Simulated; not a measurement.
CF2Si: geometry relaxation

- system: CF2Si
- method: B3LYP/def2-SVP, RKS

Figures and captions count atoms from 1; the log counts them from 0 in places.

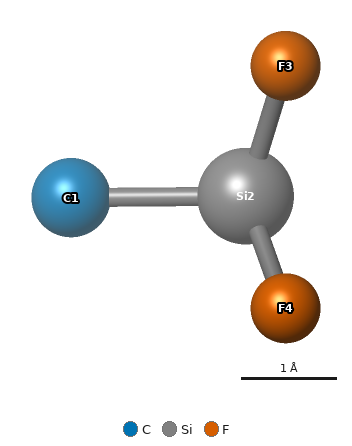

Figure 1. The structure as given in the input (ball-and-stick view, seen at a tilt; atoms are numbered from 1 in the order of the input). Bond lengths as drawn: C–Si 1.84 Å and F–Si 1.58 Å.

### Input file
```yaml
crystal:
  periodic: [false, false, false]
  atoms:
    - {symbol: C, position_ang: [0.743000, -0.566400, 0.607500]}
    - {symbol: Si, position_ang: [-0.192800, 0.214100, -0.773500]}
    - {symbol: F, position_ang: [-1.655600, -0.382400, -0.757500]}
    - {symbol: F, position_ang: [-0.270900, 1.764900, -0.482300]}
basis:
  gaussian: {orbitals: def2-SVP}
hamiltonian: {xc: {name: B3LYP}}
relax: {}
```

Run on 1 thread of Arm Neoverse V2, 24 GiB of memory available, shared host.

Command:
```bash
dft run input.yaml --threads 1 --pin off --max-ram 3480MiB --events-out events.jsonl --progress --plain --runs-dir runs
```

### Log
```
The last accepted step is kept in runs//last_step.txt (removed where the run ends without a failure and the disk answers)
Functional definition: B3LYP
  name "B3LYP"
  parameter a0 = 0.2
  parameter ax = 0.72
  parameter ac = 0.81
  exchange = (1 - a0 - ax)*slater_x + ax*b88_x + a0*exact_x
  correlation = (1 - ac)*vwn_rpa_c + ac*lyp_c
610 factors; integrals over basis functions are off by at most 4.2e-4 eV
mean field evaluation 1: about -14331.5806 eV, gradient 4.7e1 eV
mean field evaluation 2: about -14319.6297 eV, gradient 7.8e1 eV
mean field evaluation 4: about -14336.0250 eV, gradient 1.4e1 eV
mean field evaluation 8: about -14336.7758 eV, gradient 8.1e-2 eV
mean field evaluation 16: about -14336.7758 eV, gradient 4.2e-5 eV
mean field -14336.77578860 eV, -526.8667924155 hartree, gradient 4.2e-5 eV, S^2 0.000000; 2 other end points of the search recorded, 0 dependent functions left out
the calculation of the forces begins
reference -14336.77595943 eV, -526.8667986933 hartree; 19, 19 occupied and 41, 41 virtual orbitals, 610 factors
relax step   1: F+E_penalty+E_count = -14336.77578860 eV  Δ(F+E_penalty+E_count) = +0.000e0 eV  max|allowed force component| = 1.791e0 eV/Å  Δτ_max = 0.0000 Å  (50 SCF iters, accepted)
these checks for a lower state are left out or cut short: starts, cluster_reference, orbital_swaps, neighbouring_geometries, increment
610 factors; integrals over basis functions are off by at most 4.7e-4 eV
mean field evaluation 32: about -14337.1427 eV, gradient 7.3e-6 eV
mean field -14337.14273990 eV, -526.8802776268 hartree, gradient 7.3e-6 eV, S^2 0.000000; 0 other end points of the search recorded, 0 dependent functions left out
the calculation of the forces begins
reference -14337.14291097 eV, -526.8802839138 hartree; 19, 19 occupied and 41, 41 virtual orbitals, 610 factors
relax step   2: F+E_penalty+E_count = -14337.14273990 eV  Δ(F+E_penalty+E_count) = -3.670e-1 eV  max|allowed force component| = 1.441e0 eV/Å  Δτ_max = 0.1310 Å  (38 SCF iters, accepted)
these checks for a lower state are left out or cut short: starts, cluster_reference, orbital_swaps, neighbouring_geometries, increment
610 factors; integrals over basis functions are off by at most 4.5e-4 eV
mean field -14337.35742800 eV, -526.8881672689 hartree, gradient 1.8e-5 eV, S^2 0.000000; 0 other end points of the search recorded, 0 dependent functions left out
the calculation of the forces begins
reference -14337.35759823 eV, -526.8881735249 hartree; 19, 19 occupied and 41, 41 virtual orbitals, 610 factors
relax step   3: F+E_penalty+E_count = -14337.35742800 eV  Δ(F+E_penalty+E_count) = -2.147e-1 eV  max|allowed force component| = 7.673e-1 eV/Å  Δτ_max = 0.2000 Å  (35 SCF iters, accepted)
these checks for a lower state are left out or cut short: starts, cluster_reference, orbital_swaps, neighbouring_geometries, increment
610 factors; integrals over basis functions are off by at most 4.2e-4 eV
mean field -14337.40025277 eV, -526.8897410502 hartree, gradient 1.9e-5 eV, S^2 0.000000; 0 other end points of the search recorded, 0 dependent functions left out
the calculation of the forces begins
reference -14337.40042072 eV, -526.8897472224 hartree; 19, 19 occupied and 41, 41 virtual orbitals, 610 factors
relax step   4: F+E_penalty+E_count = -14337.40025277 eV  Δ(F+E_penalty+E_count) = -4.282e-2 eV  max|allowed force component| = 8.999e-2 eV/Å  Δτ_max = 0.1274 Å  (31 SCF iters, accepted)
these checks for a lower state are left out or cut short: starts, cluster_reference, orbital_swaps, neighbouring_geometries, increment
610 factors; integrals over basis functions are off by at most 4.2e-4 eV
mean field -14337.40044554 eV, -526.8897481345 hartree, gradient 1.1e-5 eV, S^2 0.000000; 0 other end points of the search recorded, 0 dependent functions left out
the calculation of the forces begins
reference -14337.40061338 eV, -526.8897543025 hartree; 19, 19 occupied and 41, 41 virtual orbitals, 610 factors
relax step   5: F+E_penalty+E_count = -14337.40044554 eV  Δ(F+E_penalty+E_count) = -1.928e-4 eV  max|allowed force component| = 4.461e-3 eV/Å  Δτ_max = 0.0037 Å  (27 SCF iters, accepted)
610 factors; integrals over basis functions are off by at most 4.2e-4 eV
mean field evaluation 64: about -14337.4004 eV, gradient 3.0e-3 eV
```

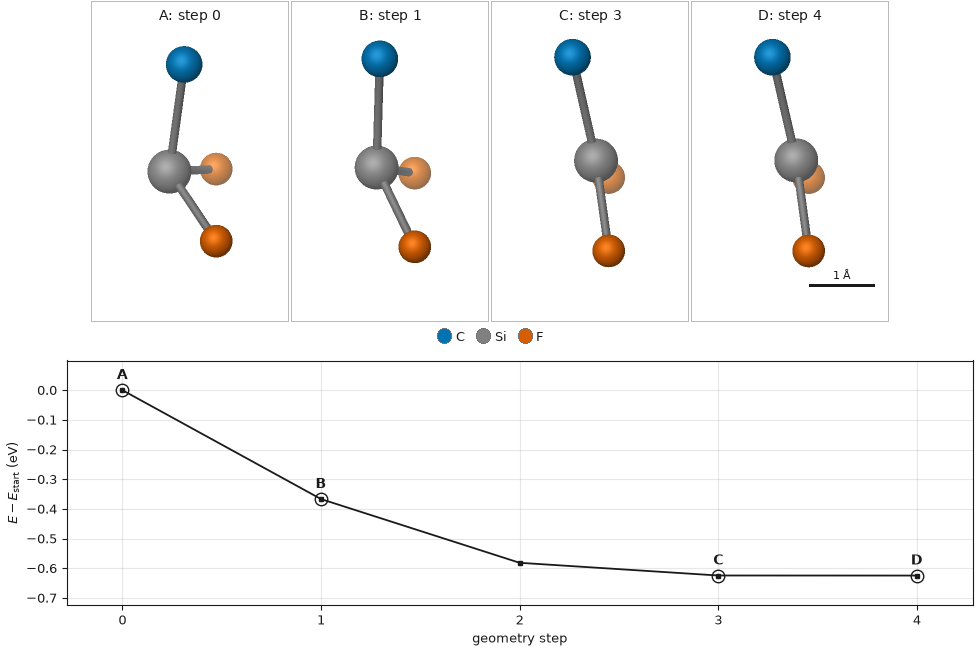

Figure 2. Frames of the relaxation (ball-and-stick view, seen at an oblique angle) above the curves, on which the letters mark them (the first geometry is step 0 here and step 1 in the log).

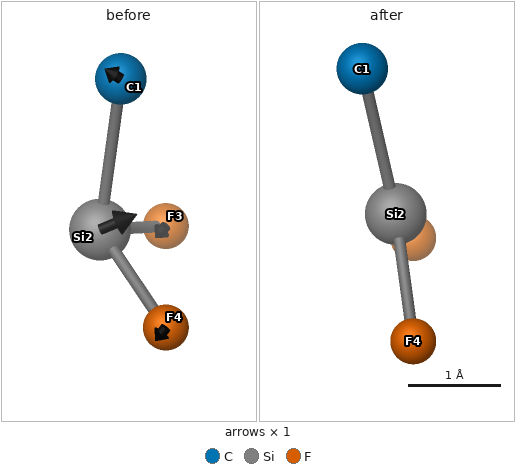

Figure 3. Before (left) and after (right) the relaxation, at one scale (ball-and-stick view, seen at an oblique angle). The black arrows give the displacements, at true length. After 4 geometry steps the energy has fallen by 0.625 eV. Largest force component: 1.8 eV/Å at the start, 0.0045 eV/Å at the end. The largest move after the best rigid fit is that of Si2, 0.45 Å. By element the largest moves are Si 0.45 Å, C 0.22 Å, F 0.20 Å. Among the contacts that change: C1–Si2 1.842 → 1.798 Å, Si2–F3 1.580 → 1.609 Å. Among the angles that change: C1–Si2–F3 107.6° → 125.6°. (Atoms are counted from 1 in the order of the input.)

```
mean field -14337.40044554 eV, -526.8897481345 hartree, gradient 1.1e-5 eV, S^2 0.000000; 3 other end points of the search recorded, 0 dependent functions left out
the calculation of the forces begins
reference -14337.40061338 eV, -526.8897543025 hartree; 19, 19 occupied and 41, 41 virtual orbitals, 610 factors
Total energy: -14337.40061338 eV, -526.8897543025 hartree
Atom 0 at     0.926982    -0.677739     0.550632 Å, force    -0.000761     0.000587    -0.000714 eV/Å
Atom 1 at    -0.330501     0.247584    -0.341976 Å, force     0.002113    -0.001624     0.002006 eV/Å
Atom 2 at    -1.691132    -0.362666    -0.947295 Å, force    -0.003221    -0.003424    -0.001152 eV/Å
Atom 3 at    -0.281650     1.823021    -0.667161 Å, force     0.001869     0.004461    -0.000139 eV/Å
Dipole moment:    -0.200646     0.147656    -0.142482 e Å
```

### Trajectory as extended XYZ (Å, eV, eV/Å), 5 frames, from step=1 to step=5
```
4
Properties=species:S:1:pos:R:3:forces:R:3 step=1 energy=-14336.77579
C     0.7430   -0.5664    0.6075    0.5923  -0.3428  -0.3051
Si   -0.1928    0.2141   -0.7735    1.1101  -0.8947   1.3981
F    -1.6556   -0.3824   -0.7575   -1.6073  -0.5536  -0.6967
F    -0.2709    1.7649   -0.4823   -0.0951   1.7911  -0.3962
4
Properties=species:S:1:pos:R:3:forces:R:3 step=2 energy=-14337.14274
C     0.8388   -0.6300    0.6220   -0.0929   0.1460  -0.6717
Si   -0.2188    0.2144   -0.6451    0.2447  -0.3424   1.4410
F    -1.7061   -0.3748   -0.8321   -0.1442  -0.0076  -0.3982
F    -0.2903    1.8207   -0.5507   -0.0076   0.2040  -0.3711
4
Properties=species:S:1:pos:R:3:forces:R:3 step=3 energy=-14337.35743
C     0.8960   -0.6617    0.5812    0.3671  -0.2535   0.1309
Si   -0.2642    0.2188   -0.4504   -0.7673   0.4943   0.0039
F    -1.7063   -0.3525   -0.9079    0.2740  -0.0057  -0.0527
F    -0.3017    1.8256   -0.6288    0.1261  -0.2351  -0.0821
4
Properties=species:S:1:pos:R:3:forces:R:3 step=4 energy=-14337.40025
C     0.9265   -0.6776    0.5518   -0.0365   0.0274  -0.0302
Si   -0.3305    0.2481   -0.3456    0.0900  -0.0677   0.0758
F    -1.6911   -0.3633   -0.9461   -0.0491  -0.0144  -0.0272
F    -0.2812    1.8230   -0.6659   -0.0045   0.0547  -0.0183
4
Properties=species:S:1:pos:R:3:forces:R:3 step=5 energy=-14337.40045
C     0.9270   -0.6777    0.5506   -0.0008   0.0006  -0.0007
Si   -0.3305    0.2476   -0.3420    0.0021  -0.0016   0.0020
F    -1.6911   -0.3627   -0.9473   -0.0032  -0.0034  -0.0012
F    -0.2817    1.8230   -0.6672    0.0019   0.0045  -0.0001
```

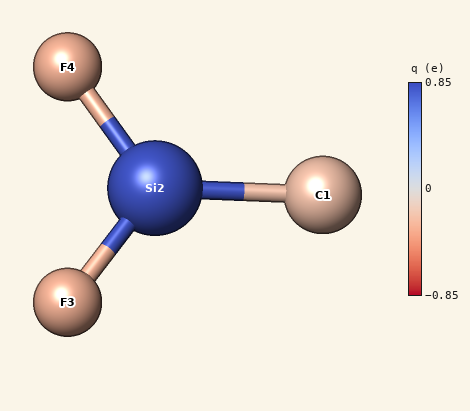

Figure 4. Mulliken charges, as the colour of each atom (ball-and-stick view, seen at a tilt; atoms are numbered from 1 in the order of the input). By element: C −0.22, Si +0.81 and F −0.30 e.

### Results in brief

```csv
quantity,value
outcome,converged
total energy,−526.889754 hartree
basis functions,60
largest force,0.005 eV/Å
SCF solution under orbital rotations,stable
dipole moment,1.38 D
wall time,7.8 s
peak memory,0.11 GiB
```
